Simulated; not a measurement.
**B2As: from a guess to a relaxed structure**

Aim: relax a trial structure of B2As and see where it ends.

Program: an electronic-structure code. Level of theory: DFT PBE, scalar-relativistic, plane waves, PAW. These are calculated values, not measurements.

2 further runs of the same task are left out: 1 that didn't finish, 1 set aside as unsound or not needed.

**1. The starting structure**

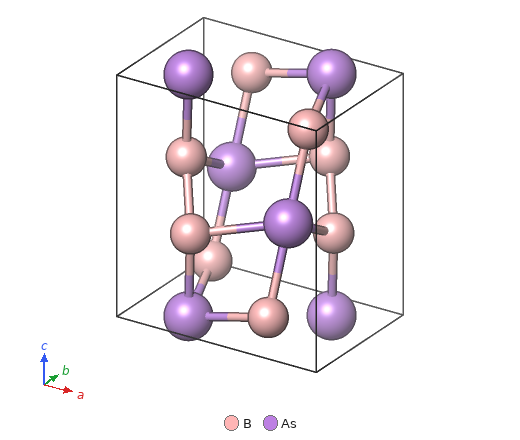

Start, viewed slightly off an axis; boron pink, arsenic purple. Atoms on the faces are drawn again on the opposite ones. The cell drawn here is the conventional one.

Coordinates:

```cif
data_structure
_symmetry_space_group_name_H-M 'P 1'
_symmetry_Int_Tables_number 1
_cell_length_a 3.3262
_cell_length_b 3.3262
_cell_length_c 5.3006
_cell_angle_alpha 96.286
_cell_angle_beta 96.286
_cell_angle_gamma 92.157
_cell_volume 57.87
loop_
_atom_site_label
_atom_site_type_symbol
_atom_site_fract_x
_atom_site_fract_y
_atom_site_fract_z
_atom_site_occupancy
B1 B 0.15843 0.45266 0.37806 1
B2 B 0.54734 0.84157 0.12194 1
B3 B 0.84157 0.54734 0.62194 1
B4 B 0.45266 0.15843 0.87806 1
As1 As 0.00000 0.50000 0.00000 1
As2 As 0.50000 0.00000 0.50000 1
```

The cell is invented: 4-, 6-connected net, elements by coordination (C2/c, No. 15). Its size is a rough estimate.

**2. The guess as it stands, on a coarse mesh**

The input, input.yaml:

```yaml
crystal:
  lattice:
    - [2.30730881, -2.39584661, 0.0]
    - [2.30730881, 2.39584661, 0.0]
    - [-0.83667278, 0.0, 5.23412514]
  atoms:
    - { symbol: B, position: [0.15842726, 0.45266456, 0.37805889] }
    - { symbol: B, position: [0.54733544, 0.84157274, 0.12194111] }
    - { symbol: B, position: [0.84157274, 0.54733544, 0.62194111] }
    - { symbol: B, position: [0.45266456, 0.15842726, 0.87805889] }
    - { symbol: As, position: [0.0, 0.5, 0.0] }
    - { symbol: As, position: [0.5, 0.0, 0.5] }
basis:
  ecutwfc: 420
kpoints:
  mp_grid: { grid: [6, 6, 4] }
hamiltonian:
  xc: pbe
scf:
  occupations: { method: gaussian, width: 0.1 }
  lower_state_search: "off"
output:
  forces: true
  stress: true
  eigenvalues: true
```

Command:

```console
$ dft run input.yaml --threads 1 --pin off --max-ram 2560MiB --backend cpu --events-out ev --progress --plain --runs-dir out
```

What it wrote, cut to the lines that bear on the results:

```text
Warning: RAYON_NUM_THREADS=1 ignored (pool sized by the plan → 1); use --threads N
[...]
Pseudopotentials: kind: paw
Pseudopotential: B, paw, valence charge 3, recommended cutoff 420 eV (normal), B.paw
Pseudopotential: As, paw, valence charge 15, recommended cutoff 420 eV (normal), As.paw
Functional definition: PBE
[...]
Crystal: 6 atoms, lattice volume = 57.868 Å³
Basis set: ecut = 420 eV, 1119 PW (Γ), exchange–correlation on 48×48×72 points (8 copies of the dense FFT grid, shifted against one another)
Bands: 27, of which v1, the nominal top of the filled ones, is band 21 counted from 1 (20 counted from 0)
Symmetry: 4 space group operations
Space group: C2/c (ITA 15), of the structure as read, at distance tolerance 3.9e-5 Å
[...]
Free energy (F): -10328.065910 eV
[...]
E sigma→0 (E₀):  -10328.061439 eV
Entropy (-TS):   -0.008942 eV (-1.490 meV/atom)
Fermi energy:    13.920607 eV
[...]
--- Forces (eV/Å), atoms counted from 1 ---
  atom   1  B     -1.04992553     0.44324111     2.02217241
  atom   2  B      1.04992553     0.44324111    -2.02217241
  atom   3  B      1.04992553    -0.44324111    -2.02217241
  atom   4  B     -1.04992553    -0.44324111     2.02217241
  atom   5  As     0.00000000     0.00000000     0.00000000
  atom   6  As     0.00000000     0.00000000     0.00000000
[...]
--- Stress (GPa, compression-positive) ---
       34.329335       0.000000       7.325089
        0.000000      37.250769      -0.000000
        7.325090      -0.000000      23.658413
  P = ⅓ Tr σ = 31.7462 GPa (317.462 kbar)
--- Band table (eV; the first three rows and the last of 47) ---
[... band rows left out ...]
[...]
```

It took 4 s on 1 thread of Arm Neoverse V1, shared host; peak memory 0.34 GiB.

Read-out: pressure 31.7 GPa, largest force 2.32 eV/Å, gap on this mesh none (metal). A cheap, loose relaxation comes first.

**3. A loose first relaxation**

Edit input.yaml of step 2 so:

```diff
@@ -25 +25,6 @@
   eigenvalues: true
+relax:
+  adjacent_minimum: "off"
+  f_tol: 0.04
+  max_steps: 70
+  cell: { stress_tol: 0.4 }
```

Command:

```console
$ dft run input.yaml --threads 1 --pin off --max-ram 2560MiB --backend cpu --events-out ev --progress --plain --runs-dir out
```

What it wrote:

```text
Warning: RAYON_NUM_THREADS=1 ignored (pool sized by the plan → 1); use --threads N
Engine: dft, aarch64-unknown-linux-gnu
Pseudopotentials: kind: paw
Pseudopotential: B, paw, valence charge 3, recommended cutoff 420 eV (normal), B.paw
Pseudopotential: As, paw, valence charge 15, recommended cutoff 420 eV (normal), As.paw
Functional definition: PBE
  parameter kappa = 0.804
  parameter beta = 0.06672455060314922
  exchange = pbe_x(kappa = kappa, mu = beta*pi^2/3)
  correlation = pbe_c(beta = beta)
Crystal: 6 atoms, lattice volume = 57.868 Å³
Basis set: ecut = 420 eV, 1119 PW (Γ), exchange–correlation on 48×48×72 points (8 copies of the dense FFT grid, shifted against one another)
Bands: 27, of which v1, the nominal top of the filled ones, is band 21 counted from 1 (20 counted from 0)
Symmetry: 4 space group operations
Space group: C2/c (ITA 15), of the structure as read, at distance tolerance 3.9e-5 Å
k-points: 47 of 144
Non-local potential: B, projectors of the file, l = 0: 2, l = 1: 2, l = 2: 1
Non-local potential: As, projectors of the file, l = 0: 2, l = 1: 2, l = 2: 3, l = 3: 1
PAW form: soft (Blöchl's): semilocal exchange-correlation on the pseudo side does not see the compensation charge
PAW one-centre angular grid: B, 110 points (default); XC on 64 Gauss nodes
PAW one-centre angular grid: As, 590 points (default); XC on 64 Gauss nodes
Initial density: superposition of atomic densities (neutral atoms: chi_scale 0, normalization atom), corrected by the library's trained network
Initial wavefunctions: pseudopotential atomic-orbital guess
Functional: x = pbe(κ = 0.804, μ = 0.2195149727645171), c = pbe(β = 0.06672455060314922)
SCF iter   1: F=—  HF=-10328.067936 eV  |F-HF|=—  |Δ(HF+E_count)|=         —  Δρ=4.77e-3  dr2=9.95e-3  ethr=1.77e-3  ⟨swp⟩=5.2  Hψ=5509  notcnv=0  defer=1
preconditioner: auto → Kerker (q_TF=auto, 2.586 Å⁻¹)  [metal: Δε(μ)=0.033 eV  Ē_g=10.382 eV  σ=0.100 eV  W_gap=0.18  n_scr=16 (ndim 8)  ℏωp=22.9 eV  f_vac=0.000  D(μ)=1.77/eV (n_scr^D=10)]
SCF iter   2: F=—  HF=-10328.066552 eV  |F-HF|=—  |Δ(HF+E_count)|=   1.38e-3  Δρ=2.90e-3  dr2=4.02e-3  ethr=2.37e-5  ⟨swp⟩=1.0  Hψ=1645  notcnv=0  defer=1
SCF iter   3: F=—  HF=-10328.066274 eV  |F-HF|=—  |Δ(HF+E_count)|=   2.78e-4  Δρ=4.67e-4  dr2=1.19e-4  ethr=9.56e-6  ⟨swp⟩=2.0  Hψ=2199  notcnv=0  defer=1
SCF iter   4: F=—  HF=-10328.065906 eV  |F-HF|=—  |Δ(HF+E_count)|=   3.68e-4  Δρ=2.59e-4  dr2=2.97e-5  ethr=2.82e-7  ⟨swp⟩=2.0  Hψ=2200  notcnv=0  defer=1
SCF iter   5: F=—  HF=-10328.065915 eV  |F-HF|=—  |Δ(HF+E_count)|=   8.98e-6  Δρ=9.41e-5  dr2=4.83e-6  ethr=7.07e-8  ⟨swp⟩=2.0  Hψ=2199  notcnv=0  defer=1
SCF iter   6: F=—  HF=-10328.065910 eV  |F-HF|=—  |Δ(HF+E_count)|=   4.65e-6  Δρ=2.90e-5  dr2=4.65e-7  ethr=1.15e-8  ⟨swp⟩=2.0  Hψ=2194  notcnv=0  defer=1
SCF iter   7: F=-10328.065910 eV  HF=-10328.065910 eV  |F-HF|=7.02e-8  |Δ(HF+E_count)|=   1.86e-7  Δρ=8.03e-6  dr2=3.07e-8  ethr=2.38e-10  ⟨swp⟩=7.3  Hψ=5715  notcnv=0
SCF 1 converged in 7 iterations: F = -10328.065910 eV  dr2 = 3.07e-8
relax step   1: F+E_penalty+E_count = -10328.06591015 eV  Δ(F+E_penalty+E_count) = +0.000e0 eV  max|allowed force component| = 2.022e0 eV/Å  Δτ_max = 0.0000 Å  P = +31.746 GPa  Ω = 57.868 Å³  (7 SCF iters, dr2 threshold 1.00e-7 eV, accepted)
Crystal: 6 atoms, lattice volume = 63.385 Å³
Basis set: ecut = 420 eV, 1235 PW (Γ), exchange–correlation on 48×48×72 points (8 copies of the dense FFT grid, shifted against one another)
Initial density: handed on by an earlier stage of this run
Initial wavefunctions: those handed on with the density
iter 1 solved again at ethr=1.52e-4 eV; its pass at ethr=3.10e-3 eV (dr2=6.38e-2 eV) is discarded
SCF iter   1: F=—  HF=-10329.312413 eV  |F-HF|=—  |Δ(HF+E_count)|=         —  Δρ=1.09e-2  dr2=6.43e-2  ethr=1.52e-4  ⟨swp⟩=1.3  Hψ=7680  notcnv=0
preconditioner: auto → Kerker (q_TF=auto, 2.547 Å⁻¹)  [metal: Δε(μ)=0.039 eV  Ē_g=9.866 eV  σ=0.100 eV  W_gap=0.21  n_scr=18 (ndim 8)  ℏωp=21.9 eV  f_vac=0.000  D(μ)=2.16/eV (n_scr^D=16)]
SCF iter   2: F=—  HF=-10329.302881 eV  |F-HF|=—  |Δ(HF+E_count)|=   9.53e-3  Δρ=6.39e-3  dr2=2.26e-2  ethr=1.52e-4  ⟨swp⟩=1.0  Hψ=1269  notcnv=0
SCF iter   3: F=—  HF=-10329.299022 eV  |F-HF|=—  |Δ(HF+E_count)|=   3.86e-3  Δρ=8.73e-4  dr2=4.98e-4  ethr=5.39e-5  ⟨swp⟩=2.0  Hψ=1753  notcnv=0
SCF iter   4: F=—  HF=-10329.299168 eV  |F-HF|=—  |Δ(HF+E_count)|=   1.45e-4  Δρ=1.86e-4  dr2=2.40e-5  ethr=1.19e-6  ⟨swp⟩=2.0  Hψ=1770  notcnv=0
SCF iter   5: F=—  HF=-10329.299177 eV  |F-HF|=—  |Δ(HF+E_count)|=   9.11e-6  Δρ=7.83e-5  dr2=4.40e-6  ethr=5.71e-8  ⟨swp⟩=2.0  Hψ=2262  notcnv=0
SCF iter   6: F=-10329.299174 eV  HF=-10329.299174 eV  |F-HF|=5.13e-9  |Δ(HF+E_count)|=   3.03e-6  Δρ=2.16e-5  dr2=2.03e-7  ethr=1.43e-9  ⟨swp⟩=4.1  Hψ=6888  notcnv=0
SCF 2 converged in 6 iterations: F = -10329.299174 eV  dr2 = 2.03e-7
relax step   2: F+E_penalty+E_count = -10329.29917378 eV  Δ(F+E_penalty+E_count) = -1.233e0 eV  max|allowed force component| = 1.241e0 eV/Å  Δτ_max = 0.0622 Å  P = +12.463 GPa  Ω = 63.385 Å³  energy of the carried Pulay correction = -5.761e-3 eV  (6 SCF iters, dr2 threshold 6.00e-7 eV, accepted)
Crystal: 6 atoms, lattice volume = 67.864 Å³
Basis set: ecut = 420 eV, 1315 PW (Γ), exchange–correlation on 48×48×72 points (8 copies of the dense FFT grid, shifted against one another)
iter 1 solved again at ethr=1.35e-4 eV; its pass at ethr=3.10e-3 eV (dr2=5.66e-2 eV) is discarded
SCF iter   1: F=—  HF=-10329.801853 eV  |F-HF|=—  |Δ(HF+E_count)|=         —  Δρ=1.10e-2  dr2=5.67e-2  ethr=1.35e-4  ⟨swp⟩=1.1  Hψ=8237  notcnv=0
preconditioner: auto → Kerker (q_TF=auto, 2.519 Å⁻¹)  [metal: Δε(μ)=0.037 eV  Ē_g=9.435 eV  σ=0.100 eV  W_gap=0.20  n_scr=18 (ndim 8)  ℏωp=21.1 eV  f_vac=0.000  D(μ)=3.49/eV (n_scr^D=32)]
SCF iter   2: F=—  HF=-10329.794564 eV  |F-HF|=—  |Δ(HF+E_count)|=   7.29e-3  Δρ=6.51e-3  dr2=2.09e-2  ethr=1.35e-4  ⟨swp⟩=1.0  Hψ=1269  notcnv=0
SCF iter   3: F=—  HF=-10329.790918 eV  |F-HF|=—  |Δ(HF+E_count)|=   3.65e-3  Δρ=6.89e-4  dr2=3.20e-4  ethr=4.98e-5  ⟨swp⟩=2.0  Hψ=1658  notcnv=0
SCF iter   4: F=—  HF=-10329.790984 eV  |F-HF|=—  |Δ(HF+E_count)|=   6.59e-5  Δρ=3.35e-4  dr2=7.58e-5  ethr=7.62e-7  ⟨swp⟩=2.0  Hψ=2255  notcnv=0
SCF iter   5: F=—  HF=-10329.790987 eV  |F-HF|=—  |Δ(HF+E_count)|=   3.32e-6  Δρ=1.03e-4  dr2=8.62e-6  ethr=1.81e-7  ⟨swp⟩=2.1  Hψ=2207  notcnv=0
SCF iter   6: F=-10329.790991 eV  HF=-10329.790991 eV  |F-HF|=7.63e-8  |Δ(HF+E_count)|=   3.89e-6  Δρ=2.80e-5  dr2=4.32e-7  ethr=1.43e-9  ⟨swp⟩=4.6  Hψ=6429  notcnv=0
SCF 3 converged in 6 iterations: F = -10329.790991 eV  dr2 = 4.32e-7
relax step   3: F+E_penalty+E_count = -10329.79099095 eV  Δ(F+E_penalty+E_count) = -4.918e-1 eV  max|allowed force component| = 2.609e-1 eV/Å  Δτ_max = 0.0699 Å  P = +3.409 GPa  Ω = 67.864 Å³  energy of the carried Pulay correction = -1.007e-2 eV  (6 SCF iters, dr2 threshold 6.00e-7 eV, accepted)
[... from here on, the SCF cycles and remarks between the steps are left out ...]
relax step   4: F+E_penalty+E_count = -10329.89812338 eV  Δ(F+E_penalty+E_count) = -1.071e-1 eV  max|allowed force component| = 2.328e-1 eV/Å  Δτ_max = 0.0208 Å  P = +1.099 GPa  Ω = 69.364 Å³  energy of the carried Pulay correction = -1.144e-2 eV  (7 SCF iters, dr2 threshold 6.00e-7 eV, accepted)
relax step   5: F+E_penalty+E_count = -10329.95802288 eV  Δ(F+E_penalty+E_count) = -5.990e-2 eV  max|allowed force component| = 2.006e-1 eV/Å  Δτ_max = 0.0320 Å  P = -0.761 GPa  Ω = 70.312 Å³  energy of the carried Pulay correction = -1.230e-2 eV  (6 SCF iters, dr2 threshold 6.00e-7 eV, accepted)
relax step   6: F+E_penalty+E_count = -10329.97705126 eV  Δ(F+E_penalty+E_count) = -1.903e-2 eV  max|allowed force component| = 1.343e-1 eV/Å  Δτ_max = 0.0151 Å  P = -0.536 GPa  Ω = 70.199 Å³  energy of the carried Pulay correction = -1.220e-2 eV  (5 SCF iters, dr2 threshold 6.00e-7 eV, accepted)
relax step   7: F+E_penalty+E_count = -10329.98847340 eV  Δ(F+E_penalty+E_count) = -1.142e-2 eV  max|allowed force component| = 1.254e-1 eV/Å  Δτ_max = 0.0528 Å  P = +0.570 GPa  Ω = 69.573 Å³  energy of the carried Pulay correction = -1.163e-2 eV  (6 SCF iters, dr2 threshold 6.00e-7 eV, accepted)
relax step   8: F+E_penalty+E_count = -10329.99303469 eV  Δ(F+E_penalty+E_count) = -4.561e-3 eV  max|allowed force component| = 4.162e-2 eV/Å  Δτ_max = 0.0088 Å  P = -0.154 GPa  Ω = 69.955 Å³  energy of the carried Pulay correction = -1.198e-2 eV  (6 SCF iters, dr2 threshold 6.00e-7 eV, accepted)
relax step   9: F+E_penalty+E_count = -10329.99414225 eV  Δ(F+E_penalty+E_count) = -1.108e-3 eV  max|allowed force component| = 1.422e-2 eV/Å  Δτ_max = 0.0061 Å  P = -0.060 GPa  Ω = 69.976 Å³  energy of the carried Pulay correction = -1.200e-2 eV  (5 SCF iters, dr2 threshold 6.00e-7 eV, accepted)
relax step  10: F+E_penalty+E_count = -10330.04991523 eV  Δ(F+E_penalty+E_count) = -5.577e-2 eV  max|allowed force component| = 1.862e-2 eV/Å  Δτ_max = 0.0000 Å  P = +0.749 GPa  Ω = 69.976 Å³  stress off target by 1.72e0 GPa  SCF on the basis re-selected at this cell (its energy is not comparable with the rows above)  (5 SCF iters)
relax step  11: F+E_penalty+E_count = -10330.05327643 eV  Δ(F+E_penalty+E_count) = -3.361e-3 eV  max|allowed force component| = 1.704e-2 eV/Å  Δτ_max = 0.0066 Å  P = +0.018 GPa  Ω = 70.315 Å³  energy of the carried Pulay correction = -3.251e-4 eV  (5 SCF iters, dr2 threshold 6.00e-7 eV, accepted)
iter 1 solved again at ethr=3.94e-8 eV; its pass at ethr=3.10e-3 eV (dr2=1.66e-5 eV) is discarded
SCF iter   1: F=—  HF=-10330.053638 eV  |F-HF|=—  |Δ(HF+E_count)|=         —  Δρ=2.90e-5  dr2=3.22e-7  ethr=3.94e-8  ⟨swp⟩=3.0  Hψ=8296  notcnv=0
preconditioner: auto → Kerker (q_TF=auto, 2.504 Å⁻¹)  [metal: Δε(μ)=0.040 eV  Ē_g=9.262 eV  σ=0.100 eV  W_gap=0.22  n_scr=22 (ndim 8)  ℏωp=20.8 eV  f_vac=0.000  D(μ)=1.58/eV (n_scr^D=10)]
SCF iter   2: F=—  HF=-10330.053651 eV  |F-HF|=—  |Δ(HF+E_count)|=   1.29e-5  Δρ=1.76e-5  dr2=1.54e-7  ethr=7.66e-10  ⟨swp⟩=2.6  Hψ=2275  notcnv=0
SCF iter   3: F=—  HF=-10330.053651 eV  |F-HF|=—  |Δ(HF+E_count)|=   2.12e-7  Δρ=6.02e-6  dr2=3.57e-8  ethr=3.67e-10  ⟨swp⟩=2.6  Hψ=2267  notcnv=0
SCF iter   4: F=-10330.053651 eV  HF=-10330.053651 eV  |F-HF|=5.14e-9  |Δ(HF+E_count)|=   6.99e-9  Δρ=2.53e-6  dr2=1.58e-9  ethr=9.14e-12  ⟨swp⟩=3.1  Hψ=5304  notcnv=0
SCF 12 converged in 4 iterations: F = -10330.053651 eV  dr2 = 1.58e-9
relax step  12: F+E_penalty+E_count = -10330.05365107 eV  Δ(F+E_penalty+E_count) = -3.746e-4 eV  max|allowed force component| = 1.697e-2 eV/Å  Δτ_max = 0.0000 Å  P = +0.019 GPa  Ω = 70.315 Å³  stress off target by 1.94e-1 GPa  SCF on the basis re-selected at this cell (its energy is not comparable with the rows above)  (4 SCF iters)
basis re-selected at this cell: Δ(F+E_penalty+E_count) = -3.746e-4 eV, ΔP = +0.001 GPa vs the last step (what re-selecting the basis moved, of the pressure what is left beyond the Pulay correction that the steps carried, after the strain that the cell walked since its last selection, with what the two solves' SCF thresholds leave and, on support functions, any second-order correction that the steps lacked; it is no measure of the basis error at this ecutwfc). This SCF's stress stands 1.94e-1 GPa from its target on what of the cell is left free (relax.cell.stress_tol is 4.00e-1 GPa) and its largest allowed force component is 1.70e-2 eV/Å (relax.f_tol is 4.00e-2 eV/Å): within both
SCF converged after 4 iterations
Free energy (F): -10330.053651 eV
Harris-Foulkes:  -10330.053651 eV  (|F-HF|=5.14e-9)
Internal energy: -10330.045736 eV  (E = F + TS)
E sigma→0 (E₀):  -10330.049694 eV
Entropy (-TS):   -0.007915 eV (-1.319 meV/atom)
Fermi energy:    10.547886 eV
--- Per-component energies (eV) ---
  E_band       = -413.268851
  E_kinetic    = 386.633808
  E_local      = -3567.137966  (includes V_loc(G=0)·N_el)
  E_nonlocal   = -1286.848611
  E_hartree    = 1956.051368
  E_xc         = -282.486987
  E_vxc        = -305.611812  (∫ρ·V_xc dr)
  E_paw        = -3988.126279  (= ΣΔE_a)
  E_vpaw       = 447.592465  (= ΣTr[D̂ρ^β])
  E_aug_tail   = 0.000004  (compensation charges beyond the density's cutoff)
  E_ewald      = -3548.131075
  E_smearing   = -0.007915  (= −TS)
  E_closure    = -0.000000  (closes the sum)
  Σ components = -10330.053651   (vs F -10330.053651, Δ=0.00e0)
--- Forces (eV/Å), atoms counted from 1 ---
  atom   1  B     -0.00516099     0.00487939     0.01697140
  atom   2  B      0.00516099     0.00487939    -0.01697140
  atom   3  B      0.00516099    -0.00487939    -0.01697140
  atom   4  B     -0.00516099    -0.00487939     0.01697140
  atom   5  As     0.00000000     0.00000000     0.00000000
  atom   6  As    -0.00000000     0.00000000    -0.00000000
  max |Σ_I F_I| component: 3.31e-29 eV/Å
--- Stress (GPa, compression-positive) ---
        0.154908       0.000000       0.078118
        0.000000      -0.134698      -0.000000
        0.078120      -0.000000       0.037582
  P = ⅓ Tr σ = 0.0193 GPa (0.193 kbar)
--- Band table (eV; the first three rows and the last of 47) ---
  k-point 0: bands = ["-25.4987", "-25.4981", "-25.4926", "-25.4855", "-25.4731", "-25.4640", "-25.4376", "-25.4360", "-25.4235", "-25.4232", "-4.7805", "-1.1780", "2.1071", "3.9860", "5.1421", "5.7740", "5.8443", "6.7062", "7.7842", "8.9846", "9.5583", "10.9708", "13.4953", "13.5770", "14.9725", "15.1814", "15.7911"]
  k-point 1: bands = ["-25.4983", "-25.4976", "-25.4915", "-25.4863", "-25.4721", "-25.4656", "-25.4375", "-25.4363", "-25.4236", "-25.4235", "-4.4786", "-2.2244", "3.5258", "4.1850", "4.8343", "5.4320", "6.0653", "7.4177", "7.6747", "9.5399", "9.5770", "9.7997", "12.2757", "13.5462", "13.9784", "14.3190", "15.6288"]
  k-point 2: bands = ["-25.4975", "-25.4975", "-25.4887", "-25.4887", "-25.4691", "-25.4691", "-25.4369", "-25.4369", "-25.4238", "-25.4238", "-3.5907", "-3.5907", "4.1664", "4.1664", "5.7683", "5.7683", "6.7477", "6.7477", "8.0122", "8.0122", "9.6907", "9.6907", "12.2791", "12.2791", "13.9036", "13.9036", "15.5951"]
  k-point 46: bands = ["-25.4972", "-25.4972", "-25.4850", "-25.4850", "-25.4697", "-25.4697", "-25.4361", "-25.4361", "-25.4236", "-25.4236", "-1.3837", "-1.3837", "1.9313", "1.9313", "2.4947", "2.4947", "5.0158", "5.0158", "7.3704", "7.3704", "10.9645", "10.9645", "14.3913", "14.3913", "16.4704", "16.4704", "18.3900"]
--- Relaxed structure (10 steps of the walk, 10 accepted, 2 SCFs on fresh bases) ---
  F+E_penalty+E_count = -10330.05365107 eV   max|allowed force component| = 1.697e-2 eV/Å   (the final SCF, on the basis selected at the relaxed cell)
  cell:  # Å, volume = 70.3150 Å³
    - [2.6951614085715248, -2.5601777013308733, -0.1595770525508907]
    - [2.6951614085715248, 2.5601777013308733, -0.1595770525508907]
    - [-1.339315499246922, 3.698633959352429e-32, 5.1745204238195015]
  atoms:
    - { symbol: B, position: [0.1681551242378627, 0.4722884901932235, 0.4175429821131343] }
    - { symbol: B, position: [0.5277115098067762, 0.8318448757621373, 0.08245701788686562] }
    - { symbol: B, position: [0.8318448757621373, 0.5277115098067762, 0.5824570178868655] }
    - { symbol: B, position: [0.47228849019322344, 0.1681551242378626, 0.9175429821131342] }
    - { symbol: As, position: [-4.90059381963448e-17, 0.4999999999999999, -3.469446951953614e-18] }
    - { symbol: As, position: [0.4999999999999999, -8.326672684688674e-17, 0.4999999999999999] }
```

Run time: 57 s. Hardware: 1 thread of Arm Neoverse V1, shared host; peak memory 0.37 GiB.

Step by step:

```csv
step,energy from step 1 (eV/cell),largest force component (eV/Å),pressure (GPa),volume (Å³)
1,0.0000,2.0222,31.75,57.87
2,-1.2333,1.2412,12.46,63.38
3,-1.7251,0.2609,3.41,67.86
4,-1.8322,0.2328,1.10,69.36
5,-1.8921,0.2006,-0.76,70.31
6,-1.9111,0.1343,-0.54,70.20
7,-1.9226,0.1254,0.57,69.57
8,-1.9271,0.0416,-0.15,69.96
9,-1.9282,0.0142,-0.06,69.98
10,-1.9840,0.0186,0.75,69.98
11,-1.9874,0.0170,0.02,70.31
12,-1.9877,0.0170,0.02,70.31
```

Step 1 is the start. Steps 10, 12 each repeat the geometry before them on a plane-wave basis chosen anew, so the energy can jump there without any move.

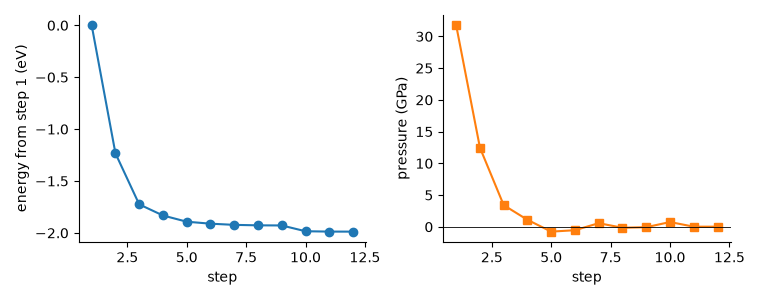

Energy and pressure along the relaxation.

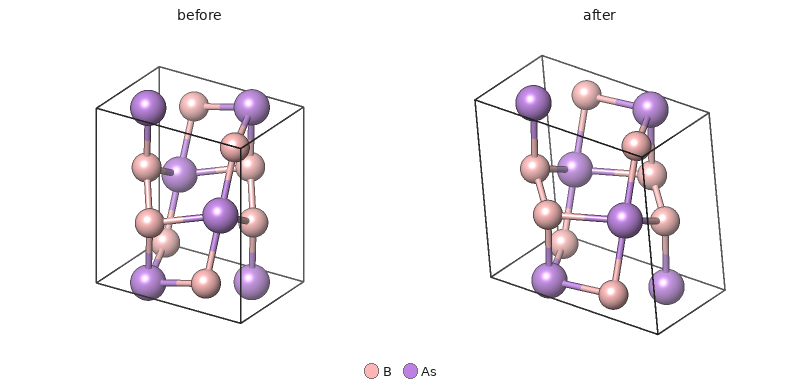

Before and after, at one scale.

Lengths and angles in the start's conventional setting:

|  | before | after | change |
| --- | --- | --- | --- |
| a (Å) | 4.615 | 5.400 | +17.0 % |
| b (Å) | 4.792 | 5.120 | +6.9 % |
| c (Å) | 5.301 | 5.345 | +0.8 % |
| β (°) | 99.08 | 107.90 | +8.9 % |
| volume (Å³/atom) | 9.64 | 11.72 | +21.5 % |
| shortest distance (Å) | 1.765 | 1.664 | -5.7 % |
| space group (0.01 Å) | C2/c | C2/c | same |

Forces and stress were held to the start's 4 operations: a distortion of lower symmetry was not tested.

(Part 1 of 4 ends here.)
